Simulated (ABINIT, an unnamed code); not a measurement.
# GaI3 (Pm-3m): zone-centre phonons, part 2 of 3

Wanted: the vibrations of GaI3 (Pm-3m) at Γ, by two programs.

ABINIT 10.8.3; DFT LDA, scalar-relativistic, plane waves, HGH norm-conserving pseudopotentials.

So far. Step 4 (Linear response at Γ): The acoustic modes at Γ come out as far as 1.6 cm⁻¹ from zero, where they should vanish, a small numerical error. The lowest optical mode is imaginary, 72i cm⁻¹, an instability at this level and on this k mesh. The relaxed cell has a = 5.513 Å (conventional setting).

The structure was built from a prototype and need not be the compound's stable phase.

## (5) Modes with the sum rule

anaddb reads the merged derivatives and imposes the acoustic sum rule.

anaddb.abi reads:

```
ddb_filepath "gamma_DDB"
output_file "anaddb.abo"
outdata_prefix "anaddb"
asr 1
chneut 1
enunit 2
eivec 1
nph1l 1
qph1l 0.0 0.0 0.0 1.0
```

mrgddb.in reads:

```
gamma_DDB
merged
2
dfpt_gammao_DDB
gso_DDB
```

Started as:

```sh
$ mrgddb < mrgddb.in > mrgddb.log
$ OMP_NUM_THREADS=1 anaddb anaddb.abi > anaddb.log
```

anaddb.abo, the main output file:

```text
-outvars_anaddb: echo values of input variables ----------------------

 Miscellaneous information :
      enunit         2
       eivec         1
         asr         1
 First list of wavevector (reduced coord.) :
       nph1l         1
       qph1l
                     0.00000000E+00  0.00000000E+00  0.00000000E+00    1.000E+00

================================================================================

 read the DDB information and perform some checks

  ==== Info on the Cryst% object ====
 Real(R)+Recip(G) space primitive vectors, cartesian coordinates (Bohr,Bohr^-1):
 R(1)= 10.4177985  0.0000000  0.0000000  G(1)=  0.0959896  0.0000000  0.0000000
 R(2)=  0.0000000 10.4177985  0.0000000  G(2)=  0.0000000  0.0959896  0.0000000
 R(3)=  0.0000000  0.0000000 10.4177985  G(3)=  0.0000000  0.0000000  0.0959896
 Unit cell volume ucvol=  1.1306492E+03 bohr^3
 Angles (23,13,12)=  9.00000000E+01  9.00000000E+01  9.00000000E+01 degrees
 Time-reversal symmetry is present
 Reduced atomic positions [iatom, xred, symbol]:
    1)    0.0000000  0.0000000  0.0000000  Ga
    2)    0.5000000  0.0000000  0.0000000   I
    3)    0.0000000  0.5000000  0.0000000   I
    4)    0.0000000  0.0000000  0.5000000   I

 DDB file with 3 blocks has been read.

================================================================================

 Treat the first list of vectors

  Phonon wavevector (reduced coordinates) :  0.00000  0.00000  0.00000
 Phonon energies in Hartree :
  -3.261640E-04 -3.261640E-04 -3.261640E-04 -8.031200E-05 -8.031200E-05
  -8.031200E-05  0.000000E+00  0.000000E+00  0.000000E+00  4.291982E-04
   4.291982E-04  4.291982E-04
 Phonon energies in meV     :
- -8.875374E+00 -8.875374E+00 -8.875374E+00 -2.185401E+00 -2.185401E+00
- -2.185401E+00  0.000000E+00  0.000000E+00  0.000000E+00  1.167908E+01
-  1.167908E+01  1.167908E+01
 Phonon frequencies in cm-1    :
- -7.158472E+01 -7.158472E+01 -7.158472E+01 -1.762645E+01 -1.762645E+01
- -1.762645E+01  0.000000E+00  0.000000E+00  0.000000E+00  9.419811E+01
-  9.419811E+01  9.419811E+01
 Phonon frequencies in Thz     :
- -2.146056E+00 -2.146056E+00 -2.146056E+00 -5.284276E-01 -5.284276E-01
- -5.284276E-01  0.000000E+00  0.000000E+00  0.000000E+00  2.823988E+00
-  2.823988E+00  2.823988E+00
 Phonon energies in Kelvin  :
- -1.029944E+02 -1.029944E+02 -1.029944E+02 -2.536052E+01 -2.536052E+01
- -2.536052E+01  0.000000E+00  0.000000E+00  0.000000E+00  1.355301E+02
-  1.355301E+02  1.355301E+02

 Eigendisplacements
 (will be given, for each mode : in cartesian coordinates
   for each atom the real part of the displacement vector,
   then the imaginary part of the displacement vector - absolute values smaller than 1.0d-7 are set to zero)
  Mode number    1   Energy   -3.261640E-04
 Attention : low frequency mode.
   (Could be unstable or acoustic mode)
-  1  0.00000000E+00  0.00000000E+00  2.35369929E-03
-     0.00000000E+00  0.00000000E+00  0.00000000E+00
-  2  0.00000000E+00  0.00000000E+00 -7.77862431E-04
-     0.00000000E+00  0.00000000E+00  0.00000000E+00
-  3  0.00000000E+00  0.00000000E+00 -7.77862431E-04
-     0.00000000E+00  0.00000000E+00  0.00000000E+00
-  4  0.00000000E+00  0.00000000E+00  2.62571423E-04
-     0.00000000E+00  0.00000000E+00  0.00000000E+00
  Mode number    2   Energy   -3.261640E-04
 Attention : low frequency mode.
   (Could be unstable or acoustic mode)
-  1  0.00000000E+00 -2.35369929E-03  0.00000000E+00
-     0.00000000E+00  0.00000000E+00  0.00000000E+00
-  2  0.00000000E+00  7.77862431E-04  0.00000000E+00
-     0.00000000E+00  0.00000000E+00  0.00000000E+00
-  3  0.00000000E+00 -2.62571423E-04  0.00000000E+00
-     0.00000000E+00  0.00000000E+00  0.00000000E+00
-  4  0.00000000E+00  7.77862431E-04  0.00000000E+00
-     0.00000000E+00  0.00000000E+00  0.00000000E+00
  Mode number    3   Energy   -3.261640E-04
 Attention : low frequency mode.
   (Could be unstable or acoustic mode)
-  1  2.35369929E-03  0.00000000E+00  0.00000000E+00
-     0.00000000E+00  0.00000000E+00  0.00000000E+00
-  2  2.62571423E-04  0.00000000E+00  0.00000000E+00
-     0.00000000E+00  0.00000000E+00  0.00000000E+00
-  3 -7.77862431E-04  0.00000000E+00  0.00000000E+00
-     0.00000000E+00  0.00000000E+00  0.00000000E+00
-  4 -7.77862431E-04  0.00000000E+00  0.00000000E+00
-     0.00000000E+00  0.00000000E+00  0.00000000E+00
  Mode number    4   Energy   -8.031200E-05
 Attention : low frequency mode.
   (Could be unstable or acoustic mode)
-  1  0.00000000E+00  0.00000000E+00  0.00000000E+00
-     0.00000000E+00  0.00000000E+00  0.00000000E+00
-  2  0.00000000E+00  0.00000000E+00  1.47016639E-03
-     0.00000000E+00  0.00000000E+00  0.00000000E+00
-  3  0.00000000E+00  0.00000000E+00 -1.47016639E-03
-     0.00000000E+00  0.00000000E+00  0.00000000E+00
-  4  0.00000000E+00  0.00000000E+00  0.00000000E+00
-     0.00000000E+00  0.00000000E+00  0.00000000E+00
  Mode number    5   Energy   -8.031200E-05
 Attention : low frequency mode.
   (Could be unstable or acoustic mode)
-  1  0.00000000E+00  0.00000000E+00  0.00000000E+00
-     0.00000000E+00  0.00000000E+00  0.00000000E+00
-  2  0.00000000E+00  1.47016639E-03  0.00000000E+00
-     0.00000000E+00  0.00000000E+00  0.00000000E+00
-  3  0.00000000E+00  0.00000000E+00  0.00000000E+00
-     0.00000000E+00  0.00000000E+00  0.00000000E+00
-  4  0.00000000E+00 -1.47016639E-03  0.00000000E+00
-     0.00000000E+00  0.00000000E+00  0.00000000E+00
  Mode number    6   Energy   -8.031200E-05
 Attention : low frequency mode.
   (Could be unstable or acoustic mode)
-  1  0.00000000E+00  0.00000000E+00  0.00000000E+00
-     0.00000000E+00  0.00000000E+00  0.00000000E+00
-  2  0.00000000E+00  0.00000000E+00  0.00000000E+00
-     0.00000000E+00  0.00000000E+00  0.00000000E+00
-  3 -1.47016639E-03  0.00000000E+00  0.00000000E+00
-     0.00000000E+00  0.00000000E+00  0.00000000E+00
-  4  1.47016639E-03  0.00000000E+00  0.00000000E+00
-     0.00000000E+00  0.00000000E+00  0.00000000E+00
  Mode number    7   Energy    0.000000E+00
 Attention : low frequency mode.
   (Could be unstable or acoustic mode)
-  1  0.00000000E+00  0.00000000E+00  1.10357836E-03
-     0.00000000E+00  0.00000000E+00  0.00000000E+00
-  2  0.00000000E+00  0.00000000E+00  1.10357849E-03
-     0.00000000E+00  0.00000000E+00  0.00000000E+00
-  3  0.00000000E+00  0.00000000E+00  1.10357849E-03
-     0.00000000E+00  0.00000000E+00  0.00000000E+00
-  4  0.00000000E+00  0.00000000E+00  1.10357836E-03
-     0.00000000E+00  0.00000000E+00  0.00000000E+00
  Mode number    8   Energy    0.000000E+00
 Attention : low frequency mode.
   (Could be unstable or acoustic mode)
-  1  0.00000000E+00  1.10357836E-03  0.00000000E+00
-     0.00000000E+00  0.00000000E+00  0.00000000E+00
-  2  0.00000000E+00  1.10357849E-03  0.00000000E+00
-     0.00000000E+00  0.00000000E+00  0.00000000E+00
-  3  0.00000000E+00  1.10357836E-03  0.00000000E+00
-     0.00000000E+00  0.00000000E+00  0.00000000E+00
-  4  0.00000000E+00  1.10357849E-03  0.00000000E+00
-     0.00000000E+00  0.00000000E+00  0.00000000E+00
  Mode number    9   Energy    0.000000E+00
 Attention : low frequency mode.
   (Could be unstable or acoustic mode)
-  1  1.10357836E-03  0.00000000E+00  0.00000000E+00
-     0.00000000E+00  0.00000000E+00  0.00000000E+00
-  2  1.10357836E-03  0.00000000E+00  0.00000000E+00
-     0.00000000E+00  0.00000000E+00  0.00000000E+00
-  3  1.10357849E-03  0.00000000E+00  0.00000000E+00
-     0.00000000E+00  0.00000000E+00  0.00000000E+00
-  4  1.10357849E-03  0.00000000E+00  0.00000000E+00
-     0.00000000E+00  0.00000000E+00  0.00000000E+00
  Mode number   10   Energy    4.291982E-04
-  1  0.00000000E+00  0.00000000E+00  1.05366268E-03
-     0.00000000E+00  0.00000000E+00  0.00000000E+00
-  2  0.00000000E+00  0.00000000E+00  5.81750614E-04
-     0.00000000E+00  0.00000000E+00  0.00000000E+00
-  3  0.00000000E+00  0.00000000E+00  5.81750614E-04
-     0.00000000E+00  0.00000000E+00  0.00000000E+00
-  4  0.00000000E+00  0.00000000E+00 -1.74239763E-03
-     0.00000000E+00  0.00000000E+00  0.00000000E+00
  Mode number   11   Energy    4.291982E-04
-  1  0.00000000E+00  1.05366268E-03  0.00000000E+00
-     0.00000000E+00  0.00000000E+00  0.00000000E+00
-  2  0.00000000E+00  5.81750614E-04  0.00000000E+00
-     0.00000000E+00  0.00000000E+00  0.00000000E+00
-  3  0.00000000E+00 -1.74239763E-03  0.00000000E+00
-     0.00000000E+00  0.00000000E+00  0.00000000E+00
-  4  0.00000000E+00  5.81750614E-04  0.00000000E+00
-     0.00000000E+00  0.00000000E+00  0.00000000E+00
  Mode number   12   Energy    4.291982E-04
-  1  1.05366268E-03  0.00000000E+00  0.00000000E+00
-     0.00000000E+00  0.00000000E+00  0.00000000E+00
-  2 -1.74239763E-03  0.00000000E+00  0.00000000E+00
-     0.00000000E+00  0.00000000E+00  0.00000000E+00
-  3  5.81750614E-04  0.00000000E+00  0.00000000E+00
-     0.00000000E+00  0.00000000E+00  0.00000000E+00
-  4  5.81750614E-04  0.00000000E+00  0.00000000E+00
-     0.00000000E+00  0.00000000E+00  0.00000000E+00

 Analysis of degeneracies and characters (maximum tolerance=1.00E-06 a.u.)
 For each vibration mode, or group of modes if degenerate,
 the characters are given for each symmetry operation (see the list in the log file).
 Symmetry characters of vibration mode #   1
       degenerate with vibration modes #   2 to    3
  3.0 -3.0 -1.0  1.0 -1.0  1.0 -1.0  1.0  1.0 -1.0 -1.0  1.0  1.0 -1.0 -1.0  1.0
  0.0 -0.0  0.0 -0.0 -0.0  0.0 -0.0  0.0  1.0 -1.0 -1.0  1.0 -1.0  1.0  1.0 -1.0
  0.0 -0.0 -0.0  0.0 -0.0  0.0  0.0 -0.0  1.0 -1.0  1.0 -1.0 -1.0  1.0 -1.0  1.0
 Symmetry characters of vibration mode #   4
       degenerate with vibration modes #   5 to    6
  3.0 -3.0 -1.0  1.0 -1.0  1.0 -1.0  1.0 -1.0  1.0  1.0 -1.0 -1.0  1.0  1.0 -1.0
  0.0 -0.0 -0.0  0.0 -0.0  0.0  0.0 -0.0 -1.0  1.0  1.0 -1.0  1.0 -1.0 -1.0  1.0
  0.0 -0.0 -0.0  0.0  0.0 -0.0 -0.0  0.0 -1.0  1.0 -1.0  1.0  1.0 -1.0  1.0 -1.0
 Symmetry characters of vibration mode #   7
       degenerate with vibration modes #   8 to    9
  3.0 -3.0 -1.0  1.0 -1.0  1.0 -1.0  1.0  1.0 -1.0 -1.0  1.0  1.0 -1.0 -1.0  1.0
 -0.0  0.0  0.0 -0.0 -0.0  0.0  0.0 -0.0  1.0 -1.0 -1.0  1.0 -1.0  1.0  1.0 -1.0
 -0.0  0.0 -0.0  0.0  0.0 -0.0  0.0 -0.0  1.0 -1.0  1.0 -1.0 -1.0  1.0 -1.0  1.0
 Symmetry characters of vibration mode #  10
       degenerate with vibration modes #  11 to   12
  3.0 -3.0 -1.0  1.0 -1.0  1.0 -1.0  1.0  1.0 -1.0 -1.0  1.0  1.0 -1.0 -1.0  1.0
 -0.0  0.0 -0.0  0.0  0.0 -0.0  0.0 -0.0  1.0 -1.0 -1.0  1.0 -1.0  1.0  1.0 -1.0
 -0.0  0.0  0.0 -0.0  0.0 -0.0 -0.0  0.0  1.0 -1.0  1.0 -1.0 -1.0  1.0 -1.0  1.0
-
```

Numbers from this step:

| Property | Result |
| --- | --- |
| highest optical zone-centre mode (no LO-TO term) | 94.2 cm⁻¹ |
| lowest optical zone-centre mode | -71.58 cm⁻¹ |

No LO-TO term; unit eigenvectors of the mass-weighted matrix, from anaddb's displacements. The modes at Γ (shares of kinetic energy by element, %) (negative means imaginary):

```
mode  frequency (cm⁻¹)  symmetry  Ga %  I %
   1             -71.6       T1u    70   30
   2             -71.6       T1u    70   30
   3             -71.6       T1u    70   30
   4             -17.6       T2u     0  100
   5             -17.6       T2u     0  100
   6             -17.6       T2u     0  100
   7               0.0  acoustic    15   85
   8               0.0  acoustic    15   85
   9               0.0  acoustic    15   85
  10              94.2       T1u    14   86
  11              94.2       T1u    14   86
  12              94.2       T1u    14   86
```

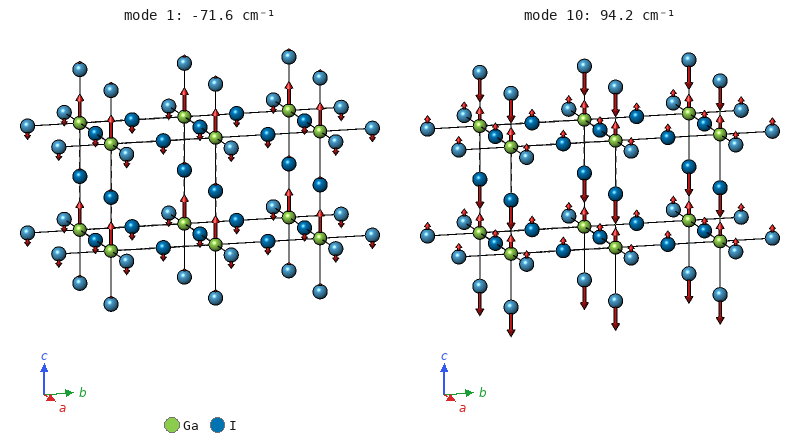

Displacement patterns of modes 1 and 10 at Γ; arrows are exaggerated. 1×2×1 cells are drawn. Some periodic images of atoms are drawn too.

The rule moves no optical mode by more than 0.2 cm⁻¹.

[end of part 2 of 3]

[Host names and launcher messages were left out of these logs when they were recorded.]

[Logs are printed without paths, hosts, clocks, repeated set-up lines and the standing remarks that a program may print on its own settings, such as how far it seeks lower states.]

[Hosts, paths, dates, database ids (printed as entryN), source tags and the programs' standing remarks are cut or masked in the printed files.]
